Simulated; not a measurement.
## What BP (model cell, started as NiAs type) distorts into

Wanted: the energy along a soft mode of BP (model cell, started as NiAs type) and the structure at the end.

Main program and level: unnamed code; DFT PBE, scalar-relativistic, plane waves, PAW; PAW set soft_1.

The structure was built from a prototype and need not be the compound's stable phase.

### Step 1. Set-up

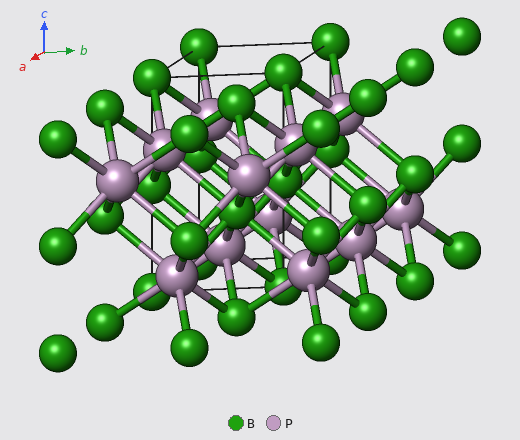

The starting structure, seen slightly off an axis (boron green, phosphorus pink). 3×2×1 cells are drawn. Bonds to atoms that aren't drawn are left out. Some periodic images of atoms are drawn too.

### Step 2. The dispersion

The cell comes from relaxations at this level that are not shown. Stability and thermal properties need the whole zone. Linear response on a 3×3×2 q mesh gives force constants as far as a supercell of that size would.

Input file input.yaml:

```yaml
crystal:
  lattice:
    - [3.066222355, 0.0, 0.0]
    - [-1.5331111775, 2.6554264531, 0.0]
    - [0.0, 0.0, 5.077006975]
  atoms:
    - { symbol: B, position: [0.0, 0.0, 0.0] }
    - { symbol: B, position: [0.0, 0.0, 0.5] }
    - { symbol: P, position: [0.3333333333, 0.6666666667, 0.25] }
    - { symbol: P, position: [0.6666666667, 0.3333333333, 0.75] }
kpoints:
  mp_grid: { grid: [15, 15, 8] }
hamiltonian:
  xc: pbe
  pseudopotentials: { kind: paw, paw: { folder: soft_1 } }
scf:
  occupations: { method: methfessel_paxton, width: 0.2 }
output:
  eigenvalues: true
phonons:
  method: dfpt
  qmesh: [3, 3, 2]
  temperatures: { t_max: 1000, t_step: 50 }
  qpath:
    path:
      - [[0.0, 0.0, 0.0], [0.5, 0.0, 0.0], [0.33333333, 0.33333333, 0.0], [0.0, 0.0, 0.0], [0.0, 0.0, 0.5], [0.5, 0.0, 0.5], [0.33333333, 0.33333333, 0.5], [0.0, 0.0, 0.5]]
      - [[0.5, 0.0, 0.5], [0.5, 0.0, 0.0]]
      - [[0.33333333, 0.33333333, 0.5], [0.33333333, 0.33333333, 0.0]]
    npoints: 10
```

Run with:

```bash
$ dft run input.yaml --threads 4 --pin off --max-ram 10240MiB --backend cpu --events-out ev --progress --plain --runs-dir out
```

Numbers of over 12 decimals in the logs are rounded to 6 here.

The log of the run:

```text
Warning: phonons: the dynamical matrix that this run interpolates holds no multipole term above the dipole-dipole one, and a site of this crystal is no centre of inversion, so its interpolated transverse optical and acoustic branches and sound speeds can stay off near Gamma, and the density of states and the thermodynamics with them. What a run solves at a wave vector of phonons.qpoints, Gamma apart, where the deck admits one, is free of this, and under fd what a larger phonons.supercell samples
Engine: dft, aarch64-unknown-linux-gnu
Pseudopotentials: kind: paw
Pseudopotential: B, paw, valence charge 3, recommended cutoff 420 eV (normal), soft_1/B.paw
Pseudopotential: P, paw, valence charge 5, recommended cutoff 420 eV (normal), soft_1/P.paw
Functional definition: PBE
  parameter kappa = 0.804
  parameter beta = 0.066725
  exchange = pbe_x(kappa = kappa, mu = beta*pi^2/3)
  correlation = pbe_c(beta = beta)
Crystal: 4 atoms, lattice volume = 41.338 Å³
Basis set: ecut = 420 eV, 785 PW (Γ), exchange–correlation on 48×48×72 points (8 copies of the dense FFT grid, shifted against one another)
Bands: 12, of which v1, the nominal top of the filled ones, is band 8 counted from 1 (7 counted from 0)
Symmetry: 24 space group operations
k-points: 135 of 1800
Non-local potential: B, projectors of the file, l = 0: 2, l = 1: 2, l = 2: 1
Non-local potential: P, projectors of the file, l = 0: 2, l = 1: 2, l = 2: 1
PAW form: soft (Blöchl's): semilocal exchange-correlation on the pseudo side does not see the compensation charge
PAW one-centre angular grid: B, 110 points (default); XC on 64 Gauss nodes
PAW one-centre angular grid: P, 110 points (default); XC on 64 Gauss nodes
Initial density: superposition of atomic densities (chi_scale 0.1, normalization cell, long waves kept (reshape's long-wave potential 0.00 eV rms))
Initial wavefunctions: pseudopotential atomic-orbital guess
Functional: x = pbe(κ = 0.804, μ = 0.219515), c = pbe(β = 0.066725)
SCF iter   1: F=—  HF=-1820.539962 eV  |F-HF|=—  |Δ(HF+E_count)|=         —  Δρ=5.23e-2  dr2=1.42e0  ethr=3.10e-3  ⟨swp⟩=5.3  Hψ=10267  notcnv=0
preconditioner: auto → none  [metal: Δε(μ)=0.004 eV  Ē_g=9.649 eV  σ=0.200 eV  W_gap=0.02  n_scr=2 (ndim 8)  ℏωp=23.1 eV  f_vac=0.000  D(μ)=1.11/eV (n_scr^D=2)  sad-step TF]
SCF iter   2: F=—  HF=-1820.275125 eV  |F-HF|=—  |Δ(HF+E_count)|=   2.65e-1  S|Δr|=    0.00e0  Δρ=3.09e-2  dr2=5.01e-1  ethr=3.10e-3  ⟨swp⟩=1.6  Hψ=2838  notcnv=0  defer=3
SCF iter   3: F=—  HF=-1820.133739 eV  |F-HF|=—  |Δ(HF+E_count)|=   1.41e-1  S|Δr|=    0.00e0  Δρ=1.60e-3  dr2=8.88e-4  ethr=3.10e-3  ⟨swp⟩=2.6  Hψ=3077  notcnv=0  defer=3
SCF iter   4: F=—  HF=-1820.134248 eV  |F-HF|=—  |Δ(HF+E_count)|=   5.09e-4  S|Δr|=    0.00e0  Δρ=2.98e-4  dr2=2.24e-5  ethr=5.55e-6  ⟨swp⟩=2.6  Hψ=2824  notcnv=0  defer=3
SCF iter   5: F=—  HF=-1820.134252 eV  |F-HF|=—  |Δ(HF+E_count)|=   4.24e-6  S|Δr|=    0.00e0  Δρ=3.57e-5  dr2=4.65e-7  ethr=1.40e-7  ⟨swp⟩=2.3  Hψ=2639  notcnv=0  defer=3
SCF iter   6: F=—  HF=-1820.134251 eV  |F-HF|=—  |Δ(HF+E_count)|=   9.22e-7  S|Δr|=    0.00e0  Δρ=4.40e-6  dr2=4.24e-9  ethr=2.91e-9  ⟨swp⟩=2.3  Hψ=2703  notcnv=0  defer=11
SCF iter   7: F=—  HF=-1820.134251 eV  |F-HF|=—  |Δ(HF+E_count)|=   4.19e-9  S|Δr|=    0.00e0  Δρ=3.90e-7  dr2=3.15e-11  ethr=2.65e-11  ⟨swp⟩=2.2  Hψ=2656  notcnv=0  defer=11
SCF iter   8: F=-1820.134251 eV  HF=-1820.134251 eV  |F-HF|=1.36e-12  |Δ(HF+E_count)|=  3.75e-11  S|Δr|=    0.00e0  Δρ=2.47e-8  dr2=8.78e-14  ethr=1.00e-12  ⟨swp⟩=5.8  Hψ=7135  notcnv=0
SCF 1 converged in 8 iterations: F = -1820.134251 eV  dr2 = 8.78e-14
  greatest PAW one-centre occupation: 0.793 electrons in one spin orbital (limit 2), on the P atom at site 3 (counted from 0), in its partial waves of l = 0
Initial density: read from a saved state, or passed on in memory by an earlier SCF of this step, an earlier step, the calling program or the single point that the run made first
iter 1 solved again at ethr=2.06e-7 eV; its pass at ethr=3.10e-3 eV (dr2=3.29e-5 eV) is discarded
SCF iter   1: F=—  HF=-1820.134251 eV  |F-HF|=—  |Δ(HF+E_count)|=         —  Δρ=2.55e-7  dr2=3.47e-11  ethr=2.06e-7  ⟨swp⟩=3.1  Hψ=15591  notcnv=0
eigensolver tolerance schedule: the retry pair's looser diagonalisation over-reported the residual by 947954.20 of it (diagonalisation noise at an unbounded share of the residual, at the tolerance the schedule requests for it); recorded, not acted on — ethr = c·dr2/N_el stays at c = 1.0e-1
preconditioner: auto → none  [metal: Δε(μ)=0.020 eV  Ē_g=9.701 eV  σ=0.200 eV  W_gap=0.08  n_scr=2 (ndim 8)  ℏωp=23.1 eV  f_vac=0.000  D(μ)=1.36/eV (n_scr^D=8)]
SCF iter   2: F=—  HF=-1820.134251 eV  |F-HF|=—  |Δ(HF+E_count)|=   4.74e-7  S|Δr|=    0.00e0  Δρ=1.93e-7  dr2=2.15e-11  ethr=1.00e-12  ⟨swp⟩=3.3  Hψ=3855  notcnv=0
SCF iter   3: F=-1820.134251 eV  HF=-1820.134251 eV  |F-HF|=4.09e-12  |Δ(HF+E_count)|=  4.77e-12  S|Δr|=    0.00e0  Δρ=1.05e-7  dr2=6.21e-12  ethr=1.00e-12  ⟨swp⟩=1.5  Hψ=4880  notcnv=0
SCF 2 converged in 3 iterations: F = -1820.134251 eV  dr2 = 6.21e-12
phonons: the bands overlap, so this run is a metal and interpolates without the dipole-dipole term. If the crystal is really an insulator or semiconductor, its LO-TO splitting is missing
NSCF: frozen V_eff on 135 k-points
WARN: eigensolver did not converge in 2 slots of this pass, the one above among them; of largest residual over every band (k=41): 1 band(s) unlocked (lowest unlocked band 11, counted from 0; max residual 9.48e-6 eV among the unlocked bands, 9.48e-6 eV over every band); of lowest unlocked band (k=41): band 11
NSCF: frozen V_eff on 488 k-points
DFPT response loops at q = (0, 0, 0) (fractional): preconditioner auto → Kerker (q_TF=auto, 2.329 Å⁻¹) (partly filled bands, converged f_vac=0.000); β = 1.00, the filter's whole step (`scf.mixing.beta` (0.50) is not read by the response loops under this deck's `scf.mixing.preconditioner`; to damp them name `kerker` or `kerker_dos`, under which they read `scf.mixing.beta`, and type it under 1.00, their step now; both keys bind the ground state too); Broyden in place of MSR1
NSCF: frozen V_eff on 976 k-points
DFPT response loops at q = (0, 0, -0.5) (fractional): mixed as the last ones told, above
NSCF: frozen V_eff on 1920 k-points
DFPT response loops at q = (0, 0.333333, 0) (fractional): mixed as the last ones told, above
NSCF: frozen V_eff on 1920 k-points
DFPT response loops at q = (0, 0.333333, -0.5) (fractional): mixed as the last ones told, above
NSCF: frozen V_eff on 1830 k-points
DFPT response loops at q = (0.333333, 0.333333, 0) (fractional): mixed as the last ones told, above
NSCF: frozen V_eff on 1830 k-points
DFPT response loops at q = (0.333333, 0.333333, -0.5) (fractional): mixed as the last ones told, above
SCF converged after 8 iterations
Stability not checked: this state was not tested for a lower state beside it, because cold or Methfessel-Paxton smearing, or corrected tetrahedra, fill the levels in a way that the test cannot read (fill_not_monotonic; see scf.lower_state_search)
Free energy (F): -1820.134251 eV
Harris-Foulkes:  -1820.134251 eV  (|F-HF|=1.36e-12)
Internal energy: -1820.132741 eV  (E = F + TS)
E sigma→0 (E₀):  -1820.133874 eV
Entropy (-TS):   -0.001509 eV (-0.377 meV/atom)
Fermi energy:    11.615618 eV
--- Per-component energies (eV) ---
  E_band       = 77.498325
  E_kinetic    = 233.191629
  E_local      = -41.921975  (includes V_loc(G=0)·N_el)
  E_nonlocal   = 81.957051
  E_hartree    = 12.135540
  E_xc         = -211.802403
  E_vxc        = -200.093993  (∫ρ·V_xc dr)
  E_paw        = -1271.942175  (= ΣΔE_a)
  E_vpaw       = -19.905474  (= ΣTr[D̂ρ^β])
  E_aug_tail   = 0.000007  (compensation charges beyond the density's cutoff)
  E_ewald      = -621.750415
  E_smearing   = -0.001509  (= −TS)
  E_closure    = -0.000000  (closes the sum)
  Σ components = -1820.134251   (vs F -1820.134251, Δ=0.00e0)
--- Band table (eV; the first three rows and the last of 135) ---
  k-point 0: bands = [... 4 lower, 10.4686, 11.7867, 12.7186, 12.7186, 14.4829, 14.4829, 16.0859, 16.1855]
  k-point 1: bands = [... 4 lower, 10.5350, 11.1251, 12.6245, 12.6245, 14.4786, 14.4786, 16.1061, 16.2326]
  k-point 2: bands = [... 4 lower, 10.7309, 10.7309, 12.3377, 12.3377, 14.5569, 14.5569, 16.1589, 16.2836]
  k-point 134: bands = [... 4 lower, 3.8438, 3.8438, 11.5991, 11.5991, 11.8920, 11.8920, 13.9488, 13.9488]
--- Phonons (Γ-DFPT): 4 representative perturbations + reference (Σ response iterations 12) ---
  ASR residual: 9.439e-6 → 0.000e0 eV/Å²; symmetrization residual: 1.253e-7 eV/Å²
  ASR residual per site (eV/Å²): 9.44e-6 9.44e-6 5.14e-6 5.14e-6
  Γ frequencies (cm⁻¹): -440.99 -322.85 -322.85 0.00 0.00 0.00 187.12 187.12 271.01 271.01 277.85 391.89
--- Phonons (arbitrary-q DFPT): 6 irreducible q on the 3×3×2 mesh ---
  q = [0.0000, 0.0000, 0.0000] (star 1, of the zone-centre solve; hermiticity 2.16e-8, symmetrization 5.05e-15): -440.99 -322.85 -322.85 -0.00 -0.00 0.00 187.12 187.12 271.01 271.01 277.85 391.89
  q = [0.0000, 0.0000, -0.5000] (star 1, 4 solved perturbations in 1135 linear systems a pass and spin channel, the states on 488 of 1800 k-point pairs; hermiticity 5.67e-8, symmetrization 2.01e-11): -220.21 -220.21 -129.00 -129.00 -129.00 -129.00 260.44 260.44 260.44 260.44 285.40 285.40
  q = [0.0000, 0.3333, 0.0000] (star 6, 6 solved perturbations in 4680 linear systems a pass and spin channel, the states on 960 of 1800 k-point pairs; hermiticity 5.04e-8, symmetrization 8.25e-12): -377.98 -61.41 82.16 131.81 193.50 194.09 256.71 294.61 328.39 340.41 381.44 453.53
  q = [0.0000, 0.3333, -0.5000] (star 6, 6 solved perturbations in 4680 linear systems a pass and spin channel, the states on 960 of 1800 k-point pairs; hermiticity 6.23e-8, symmetrization 1.15e-11): -197.69 -197.69 78.50 78.50 172.58 172.58 261.31 261.31 313.27 313.27 372.72 372.72
  q = [0.3333, 0.3333, 0.0000] (star 2, 4 solved perturbations in 2068 linear systems a pass and spin channel, the states on 915 of 1800 k-point pairs; hermiticity 3.58e-8, symmetrization 1.60e-8): -398.97 121.33 121.33 151.43 274.57 274.57 317.54 352.46 352.46 364.80 364.80 365.09
  q = [0.3333, 0.3333, -0.5000] (star 2, 4 solved perturbations in 2068 linear systems a pass and spin channel, the states on 915 of 1800 k-point pairs; hermiticity 5.86e-8, symmetrization 3.23e-8): -168.93 -168.93 88.71 88.71 303.53 303.53 327.42 327.42 342.30 342.30 418.33 418.33
  sum rule: each row above includes the acoustic sum rule's correction from the zone centre's row sums; it moved no ω² by more than (0.49 cm⁻¹)²
  mesh force constants: q→R imaginary residual 0.00e0; ASR residual 9.439e-6 → 0.000e0 eV/Å²; symmetrization residual 3.553e-15 eV/Å²
  interpolated dispersion: 93 rows × 12 modes
  density of states and harmonic sums: on the 24×24×12 q-mesh, interpolated from the force constants of a 3×3×2 supercell (no non-analytic term)
  largest difference from the sums on the solved wave vectors: F 1.17e-1 eV, S 1.65e-4 and C_V 4.85e-5 eV/K
  zero-point energy: 0.159282 eV/cell   skipped modes (ω ≤ 0): 805, of them read as no rigid motion or as one in doubt: 802 (1.771e0 modes/cell left out, lowest -440.99 cm⁻¹)   left out of the sums: 1.48e-1 of the cell's modes: C_V's classical limit lies that fraction below 3 k_B per atom; for a crystal, a wire or a layer, F and S can be off by more, and a phonons.interpolated_qmesh denser along its periods is the remedy for the sampling
```

Elapsed: 2.8 min, on 4 threads of Arm Neoverse V1, shared host; peak memory 1.3 GiB; 11 min of CPU time.

Reading the cycles: dr2 is the Hartree energy of the density residual (eV), the measure of convergence; HF is the Harris–Foulkes estimate of the energy, which meets the free energy F at convergence.

Numbers from this step:

| Property | Result |
| --- | --- |
| volume per atom | 10.33 Å³ |
| gap on the k-mesh | 0 eV |
| sum-rule residual before enforcement | 9.44e-6 eV/Å² |
| lowest frequency on the path | -441.0 cm⁻¹ |
| point group | 6/mmm |
| highest frequency on the path or at a solved wavevector | 489.3 cm⁻¹ |
| highest optical mode at the zone centre (no LO-TO term) | 391.9 cm⁻¹ |
| lowest optical zone-centre mode | -441.0 cm⁻¹ |
| lowest mode on the q mesh (acoustic modes at Γ apart) | -441.0 cm⁻¹ |

Frequencies (cm⁻¹) solved at each irreducible wavevector; negative means imaginary. Frequencies by wavevector, by row:

```
q in reciprocal lattice units  star  mode 1  mode 2  mode 3  mode 4  mode 10  mode 11  mode 12
                        0 0 0     1    -441  -322.9  -322.9       0      271    277.9    391.9
                     0 0 -0.5     1  -220.2  -220.2    -129    -129    260.4    285.4    285.4
                   0 0.3333 0     6    -378   -61.4    82.2   131.8    340.4    381.4    453.5
                0 0.3333 -0.5     6  -197.7  -197.7    78.5    78.5    313.3    372.7    372.7
              0.3333 0.3333 0     2    -399   121.3   121.3   151.4    364.8    364.8    365.1
           0.3333 0.3333 -0.5     2  -168.9  -168.9    88.7    88.7    342.3    418.3    418.3
```

Interpolated from a 3×3×2 q mesh. Phonon branches along the path, in cm⁻¹:

```
    point  branch 1  branch 2  branch 3  branch 4  branch 9  branch 10  branch 11  branch 12
        Γ      -441      -323      -323         0       271        271        278        392
        M      -363        74       141       163       352        375        421        489
        K      -399       121       121       151       352        365        365        365
        Γ      -441      -323      -323         0       271        271        278        392
        A      -220      -220      -129      -129       260        260        285        285
        L      -188      -188        73        73       355        355        407        407
        H      -169      -169        89        89       342        342        418        418
        A      -220      -220      -129      -129       260        260        285        285
jump to L      -188      -188        73        73       355        355        407        407
        M      -363        74       141       163       352        375        421        489
jump to H      -169      -169        89        89       342        342        418        418
        K      -399       121       121       151       352        365        365        365
```

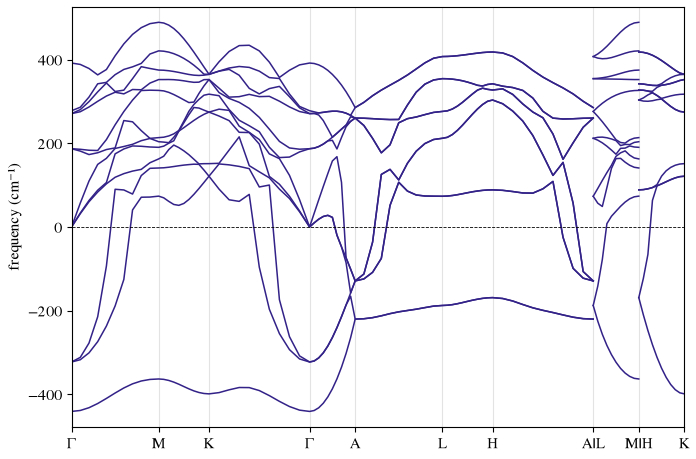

Phonon branches along the path.

Symmetry leaves 6 wavevectors to solve. The lowest mode among them, the acoustic zeros apart, lies at Γ and is imaginary, 441.0i cm⁻¹, so the energy falls along it.

### Step 3. The mode frozen in, largest atomic shift 0 Å

The mode followed lies at Γ with frequency 441.0i cm⁻¹, the softest among the wavevectors solved. At small amplitude the distorted cell has space group no. 186 by a symmetry search on the positions. The undistorted cell that holds it gives the zero of energy on the same k mesh.

input.yaml, the sections that differ from step 2:

```yaml
output:
  forces: true
  stress: true
  eigenvalues: true
# crystal, kpoints, hamiltonian, scf: as in step 2
# phonons: removed
```

The log of the run:

```text
[...]
Crystal: 4 atoms, lattice volume = 41.338 Å³
Basis set: ecut = 420 eV, 785 PW (Γ), exchange–correlation on 48×48×72 points (8 copies of the dense FFT grid, shifted against one another)
Bands: 12, of which v1, the nominal top of the filled ones, is band 8 counted from 1 (7 counted from 0)
Symmetry: 24 space group operations
[...]
k-points: 135 of 1800
[...]
--- Band table (eV; the first three rows and the last of 135) ---
  k-point 0: bands = [... 4 lower, 10.4686, 11.7867, 12.7186, 12.7186, 14.4829, 14.4829, 16.0859, 16.1855]
  k-point 1: bands = [... 4 lower, 10.5350, 11.1251, 12.6245, 12.6245, 14.4786, 14.4786, 16.1061, 16.2326]
  k-point 2: bands = [... 4 lower, 10.7309, 10.7309, 12.3377, 12.3377, 14.5569, 14.5569, 16.1589, 16.2836]
  k-point 134: bands = [... 4 lower, 3.8438, 3.8438, 11.5990, 11.5990, 11.8920, 11.8920, 13.9488, 13.9488]
[key lines of the parts left out:]
SCF converged after 6 iterations
Free energy (F): -1820.134251 eV
Fermi energy:    11.615615 eV
P = ⅓ Tr σ = -0.0058 GPa (-0.058 kbar)
```

It took 1 s on 4 threads; peak memory 0.33 GiB; 3.7 s of CPU time.

Numbers from this step:

```
pressure                         : -0.005841 GPa
energy from the undistorted cell : 0 meV/atom
```

The run ends at a pressure of -0.01 GPa.

### Step 4. The mode frozen in, largest atomic shift 0.6 Å

The atoms are moved along the unstable eigenvector, the largest shift by 0.6 Å, with the cell fixed.

input.yaml, the sections that differ from step 3:

```yaml
crystal:
  lattice:
    - [3.066222355, 0.0, 0.0]
    - [-1.5331111775, 2.6554264531, 0.0]
    - [0.0, 0.0, 5.077006975]
  atoms:
    - { symbol: B, position: [0.0, 0.0, -0.1181798652] }
    - { symbol: B, position: [0.0, 0.0, 0.3818201348] }
    - { symbol: P, position: [0.3333333333, 0.6666666667, 0.2912453722] }
    - { symbol: P, position: [0.6666666667, 0.3333333333, 0.7912453722] }
# kpoints, hamiltonian, scf, output: as in step 3
```

The log of the run:

```text
[...]
Crystal: 4 atoms, lattice volume = 41.338 Å³
Basis set: ecut = 420 eV, 785 PW (Γ), exchange–correlation on 48×48×72 points (8 copies of the dense FFT grid, shifted against one another)
Bands: 12, of which v1, the nominal top of the filled ones, is band 8 counted from 1 (7 counted from 0)
Symmetry: 12 space group operations
[...]
k-points: 135 of 1800 (time reversal used)
[...]
--- Band table (eV; the first three rows and the last of 135) ---
  k-point 0: bands = [... 4 lower, 8.9511, 10.0239, 10.0239, 12.9403, 14.7207, 14.7207, 15.1162, 16.5359]
  k-point 1: bands = [... 4 lower, 8.9906, 9.9842, 9.9842, 11.8950, 14.7377, 14.7377, 15.6982, 16.5148]
  k-point 2: bands = [... 4 lower, 9.1041, 9.8692, 9.8692, 10.1305, 14.8104, 14.8104, 16.1182, 16.1257]
  k-point 134: bands = [... 4 lower, 3.2600, 3.2600, 11.0539, 11.0539, 11.8153, 11.8153, 15.8981, 15.8981]
[key lines of the parts left out:]
SCF converged after 7 iterations
Free energy (F): -1821.371209 eV
Fermi energy:    11.548249 eV
P = ⅓ Tr σ = 31.5208 GPa (315.208 kbar)
```

Wall time 2.2 s (4 threads); peak memory 0.34 GiB; 8.3 s of CPU time.

This step gave:

```
pressure                         : 31.52 GPa
energy from the undistorted cell : -309.4 meV/atom
```

The energy, extrapolated to zero smearing, is -309.40 meV/atom against the undistorted cell.

The run ends at a pressure of 31.52 GPa, with forces up to 0.044 eV/Å.

(Part 1 of 3 ends here.)

[Logs are printed without paths, hosts, clocks, repeated set-up lines and the standing remarks that a program may print on its own settings, such as how far it seeks lower states.]

[Hosts, paths, dates, database ids (printed as entryN), source tags and the programs' standing remarks are cut or masked in the printed files.]
